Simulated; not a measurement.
# UPBE0/STO-3G run of CaI (SMILES [Ca][I])

What is the electronic atomisation energy of CaI at UPBE0/STO-3G? 

The results are computed with an electronic-structure code.

62 further runs of the same task are left out: 20 that didn't finish, 42 set aside as unsound or not needed.

**1. The structure to begin with**

CaI: 2 atoms, total charge 0, spin state doublet. SMILES: `[Ca][I]`. Geometry: a GFN2-xTB relaxation, a rough one for these elements and not checked as a minimum.

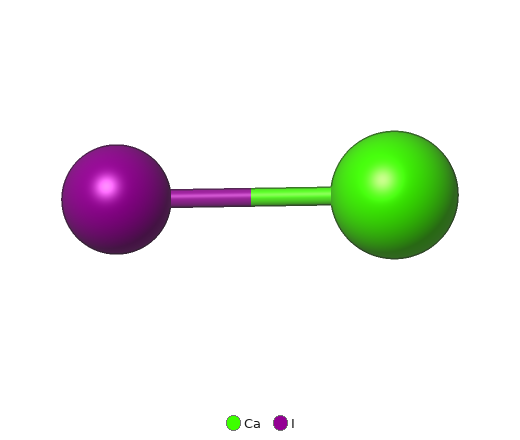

Viewed from a chosen angle; calcium green, iodine purple.

**2. The energy at UPBE0/STO-3G**

The input, in.yaml:

```yaml
crystal:
  periodic: [false, false, false]
  atoms:
    - {symbol: Ca, position_ang: [0.000000, 0.000000, 0.000000]}
    - {symbol: I, position_ang: [0.000000, 0.000000, 2.927200]}
basis:
  gaussian: {orbitals: STO-3G}
magnetization: {spin_polarized: true, initial_magnetization: 1}
hamiltonian: {xc: pbe0}
accuracy: high
```

Launch:

```bash
$ dft run in.yaml --threads 1 --pin off --max-ram 2610MiB --events-out events.jsonl --progress --plain --runs-dir runs
```

Standard output:

```text
Warning: RAYON_NUM_THREADS=1 ignored (pool sized by the plan → 1); use --threads N
Functional definition: PBE0
  name "PBE0"
  parameter a = 0.25
  parameter kappa = 0.804
  parameter beta = 0.06672455060314922
  exchange = (1 - a)*pbe_x(kappa = kappa, mu = beta*pi^2/3) + a*exact_x
  correlation = pbe_c(beta = beta)
606 factors; integrals over basis functions are off by at most 8.2e-9 eV
mean field evaluation 1: about -204715.0908 eV, gradient 4.9e0 eV
mean field evaluation 2: about -204715.1035 eV, gradient 5.8e0 eV
mean field evaluation 4: about -204715.6769 eV, gradient 2.5e-1 eV
mean field evaluation 8: about -204715.7529 eV, gradient 2.3e-2 eV
mean field evaluation 16: about -204715.7530 eV, gradient 2.4e-6 eV
mean field -204715.75295274 eV, -7523.1651596920 hartree, gradient 1.4e-8 eV, S^2 0.751972; 0 other end points of the search recorded, 0 dependent functions left out
reference -204715.75295438 eV, -7523.1651597523 hartree; 37, 36 occupied and 3, 4 virtual orbitals, 606 factors
Total energy: -204715.75295438 eV, -7523.1651597523 hartree
```

Wall time 5.4 s (1 thread of Arm Neoverse V1, shared host); peak memory 0.2 GiB.

**3. The Ca atom at the same level**

The input, job.yaml:

```yaml
crystal:
  periodic: [false, false, false]
  atoms:
    - {symbol: Ca, position_ang: [0.000000, 0.000000, 0.000000]}
basis:
  gaussian:
    orbitals: STO-3G
hamiltonian:
  xc: pbe0
magnetization:
  spin_polarized: false
  initial_magnetization: 0
accuracy: high
```

Run the same way, it converges to -670.55554 Eh (log not shown).

**4. The I atom, same level**

The input, input.yaml:

```yaml
crystal:
  periodic: [false, false, false]
  atoms:
    - {symbol: I, position_ang: [0.000000, 0.000000, 0.000000]}
basis:
  gaussian:
    orbitals: STO-3G
magnetization:
  spin_polarized: true
  initial_magnetization: 1
hamiltonian:
  xc: pbe0
accuracy: high
```

Run the same way, it converges to -6852.52074 Eh (log not shown).

**5. Outcome**

At UPBE0/STO-3G:

```
                     quantity           value
       molecule: total energy  -7523.16516 Eh
               molecule: ⟨S²⟩           0.752
        Ca atom: total energy   -670.55554 Eh
         I atom: total energy  -6852.52074 Eh
                 I atom: ⟨S²⟩           0.750
electronic atomisation energy        2.419 eV
```

In words: Taking the molecule apart into free atoms costs 2.42 eV (233 kJ/mol), before zero-point energy and without spin-orbit coupling. In a minimal basis such a difference can be off by several eV, whatever the method. Relativity is left out (molecule) although the molecule holds a heavy atom. Relativity is left out (I atom) although the molecule holds a heavy atom.
